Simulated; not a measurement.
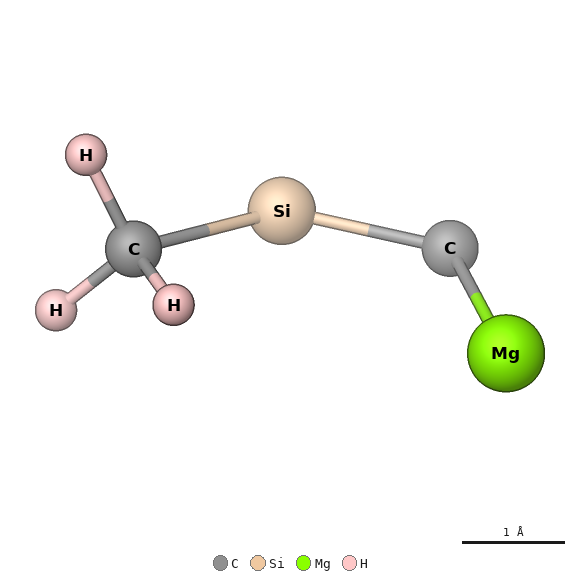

Atoms fade into the background with distance from the viewer. The species has charge −1 and is a spin singlet. The geometry was computed by an optimisation with PBE0-D4/def2-TZVPD. No frequency run is at hand to confirm it as a minimum. Masses are those of the most abundant isotopes; constants are for the rigid equilibrium geometry.

**What kind of rotor is it, and what are its rotational constants in cm⁻¹?**

An asymmetric top (Cs): A = 0.314, B = 0.0927, C = 0.0726 cm⁻¹. Ray's parameter κ is −0.83, nearer the prolate limit.

Cost: the PBE0-D4/def2-TZVPD run behind this (7 atoms in its input) needed 51 s (wall time) on 2 threads of Intel Xeon Platinum 8259CL. The host was shared, and the program was a development build.
